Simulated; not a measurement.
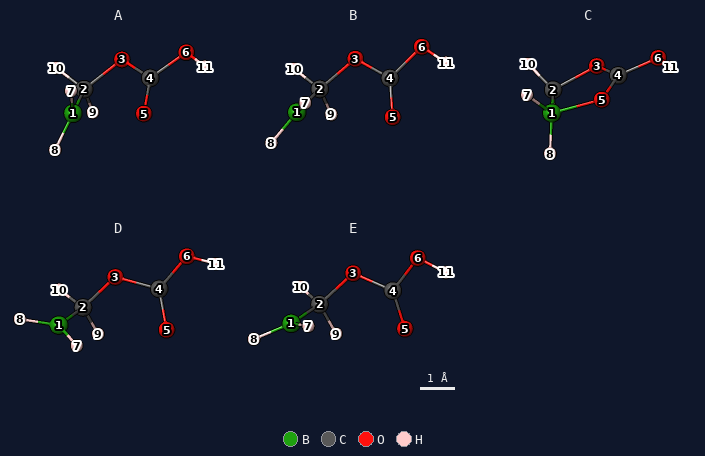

5 geometries from one relaxation of C$_{2}$H$_{5}$BO$_{3}$ (coarse preliminary run), in shuffled order. Style: ball-and-stick. Shown from a free direction.

The start comes from a force field.

All numbers below come from an electronic-structure code, RKS PBE-D4/def2-SVP. (force threshold 0.03 eV/Å; at most 200 steps)

### Put them in the order of the run, from the start to the converged end.

D, E, B, A, C. They are steps 0, 5, 10, 14, 25, at +2.248 eV, +0.913 eV, +0.802 eV, +0.494 eV relative to the last. Over 23 accepted moves (25 points after the start) the energy falls by 2.248 eV. Largest force component: 5.3 eV/Å at the start, 0.025 eV/Å at the end. The line search rejected the trial steps at points 18, 21 of the run, counted from 0. The atom that moves furthest after the best rigid fit is H8 (2.32 Å). Largest moves by element: H 2.32 Å, O 1.36 Å, B 0.70 Å, C 0.33 Å. Among the contacts that change: B1–O5 3.256 → 1.627 Å, B1–C4 3.238 → 2.347 Å, O3–C4 1.472 → 1.297 Å, C2–O3 1.397 → 1.501 Å. New bonds form: B1–O5 (3.26 → 1.63 Å). Among the angles between lasting bonds that change: C2–O3–C4 124.8° → 108.1°, C4–O6–H11 120.3° → 107.3°, C2–B1–H7 122.4° → 115.0°. Among other motions, groups turn about C2–O3 by about 75°.

Run time: the run behind this (11 atoms in its input) took 26 s of wall time on 4 threads of Arm Neoverse V2. Command: `dft run in.yaml --threads 4 --pin off --events-out ev --progress --plain --max-ram 10444MiB`. The host was shared with other jobs. The program was a development build.
